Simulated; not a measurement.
# Energy and gradient calculation of C₂H₃F₂ (charge +1)

The run: energy and gradient calculation of C₂H₃F₂, charge +1. Method and program: B88x+r2SCANc/pc-1, UKS.

The geometry is that of the parent species in another charge or spin state. The geometry comes from this level: PBE0-D4/def2-TZVP. Figures and captions count atoms from 1; the log counts them from 0 in places.

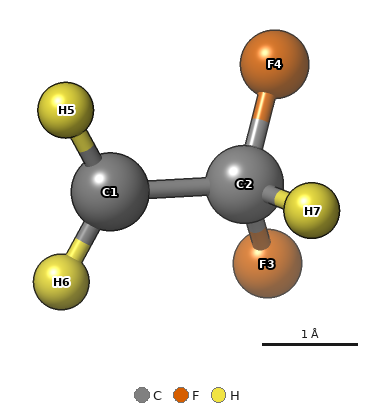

The input geometry (ball-and-stick view, seen at a tilt; atoms are numbered from 1 in the order of the input). Bond lengths as drawn: C–C 1.47 Å, C–F 1.36 Å and C–H 1.08 to 1.10 Å.

**Results in brief**

| quantity | value |
| --- | --- |
| outcome | converged |
| total energy | −277.084535 hartree |
| basis functions | 71 |
| largest force | 2.980 eV/Å |
| SCF solution under orbital rotations | stable |
| HOMO | −15.03 eV |
| LUMO | −14.04 eV |
| hardware | 1 thread of Arm Neoverse V1, 24 GiB of memory available, shared host |
| wall time | 6.3 s |
| peak memory | 0.12 GiB |

**Remarks**

Settings chosen away from the usual ones: partner set to cation (from base).

**Input**
```yaml
crystal:
  periodic: [false, false, false]
  atoms:
    - {symbol: C, position_ang: [-0.468000, 0.743100, -0.025100]}
    - {symbol: C, position_ang: [0.348800, -0.483100, -0.009500]}
    - {symbol: F, position_ang: [0.499900, -0.944400, 1.262800]}
    - {symbol: F, position_ang: [-0.245800, -1.466400, -0.738900]}
    - {symbol: H, position_ang: [-1.057400, 0.978000, -0.899700]}
    - {symbol: H, position_ang: [-0.376000, 1.451700, 0.785400]}
    - {symbol: H, position_ang: [1.359700, -0.346900, -0.420900]}
basis:
  gaussian:
    orbitals: pc-1.json
    fitting: {mean_field: x2c-jfit}
    final_grid: {core_spheres: 12, valence_spheres: 10, degree: 35}
total_charge: 1
magnetization:
  spin_polarized: true
hamiltonian:
  xc:
    text: |
      exchange = b88_x
      correlation = r2scan_c
scf:
  lower_state_search: standard
output: {forces: true, orbitals: {seedname: orbitals}}
```

Launch command:
```bash
dft run run.yaml --threads 1 --pin off --max-ram 2610MiB --events-out events.jsonl --progress --plain --runs-dir runs
```

**Log**
```
Functional definition: unnamed
  exchange = b88_x
  correlation = r2scan_c
313 factors; integrals over basis functions are off by at most 2.4e-1 eV
mean field evaluation 1: about -7530.8752 eV, gradient 5.1e1 eV
mean field evaluation 2: about -7465.0304 eV, gradient 1.3e2 eV
mean field evaluation 4: about -7539.6213 eV, gradient 7.0e0 eV
mean field evaluation 8: about -7539.8516 eV, gradient 9.7e-2 eV
mean field evaluation 16: about -7539.8541 eV, gradient 3.1e-5 eV
mean field evaluation 32: about -7539.8083 eV, gradient 1.9e0 eV
mean field -7539.85406315 eV, -277.0845261241 hartree, gradient 9.5e-6 eV, S^2 0.000000; 5 other end points of the search recorded, 0 dependent functions left out
the calculation of the forces begins
reference -7539.85429461 eV, -277.0845346302 hartree; 16, 16 occupied and 55, 55 virtual orbitals, 313 factors
Total energy: -7539.85429461 eV, -277.0845346302 hartree
Atom 0 at    -0.468000     0.743100    -0.025100 Å, force     1.390631    -0.403034    -0.381144 eV/Å
Atom 1 at     0.348800    -0.483100    -0.009500 Å, force    -2.181699    -1.650800     1.182107 eV/Å
Atom 2 at     0.499900    -0.944400     1.262800 Å, force     0.377937     0.200233     0.375432 eV/Å
Atom 3 at    -0.245800    -1.466400    -0.738900 Å, force     0.078302    -0.050742    -0.552211 eV/Å
Atom 4 at    -1.057400     0.978000    -0.899700 Å, force    -0.708882     0.246370    -0.798867 eV/Å
Atom 5 at    -0.376000     1.451700     0.785400 Å, force    -0.041630     0.710860     0.831283 eV/Å
Atom 6 at     1.359700    -0.346900    -0.420900 Å, force     1.085342     0.947113    -0.656599 eV/Å
Dipole moment:    -0.135506     1.260639    -0.277006 e Å
```
